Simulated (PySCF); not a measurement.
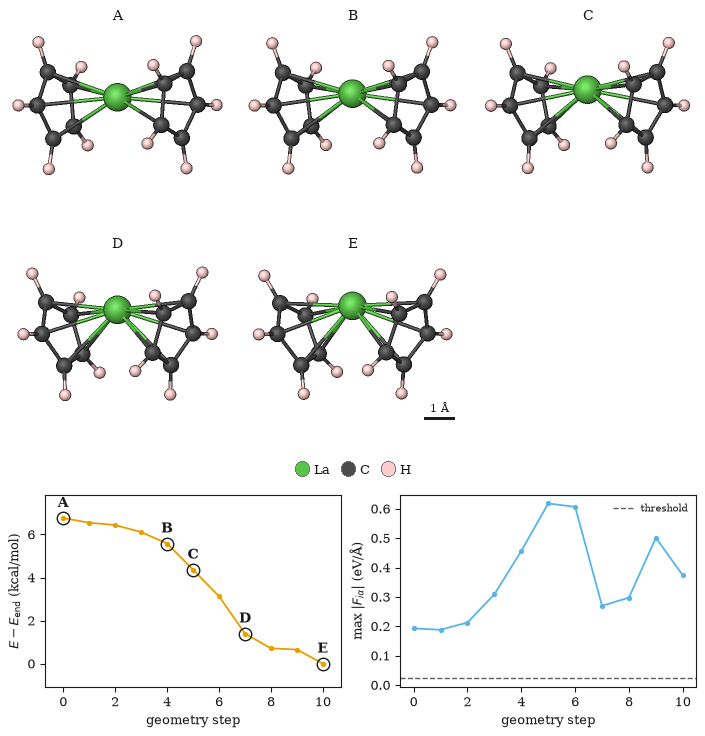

Frames of a relaxation of C10H10La (charge +1), marked on the history of the run. Style: ball-and-stick. Shown at a tilt.

The start is a saddle point found before, displaced along its imaginary mode.

Theory: RKS PBE0, La lcecp-1-SVP with ECP46, C def2-SVP, H def2-SVP; non-relativistic Hamiltonian with scalar-relativistic core potentials; density fitting in PySCF. 

Describe the path.

The run was cut off at its time limit before the relaxation converged, so the last structure is only a point on the way. The energy falls by 6.76 kcal/mol in 10 geometry steps. The largest force component goes from 0.19 to 0.37 eV/Å. The largest moves after the best rigid fit, 0.83 Å, are those of H atoms. Largest moves by element: H 0.83 Å, La 0.67 Å, C 0.54 Å. Among the contacts that change: C–La 2.787 → 2.754 Å, C–La 2.804 → 2.771 Å. From step 0 to 4: H atoms move most (0.19 Å), energy −1.18 kcal/mol. From step 4 to 5: H atoms move most (0.19 Å), energy −1.22 kcal/mol. From step 5 to 7: H atoms move most (0.31 Å), energy −2.96 kcal/mol. From step 7 to 10: H atoms move most (0.16 Å), energy −1.40 kcal/mol.

Timing: the PySCF run behind this (21 atoms in its input) was stopped at its time limit after 13 min of wall time on 4 threads of Intel Xeon 6975P-C (Granite Rapids). The host was shared with other jobs.
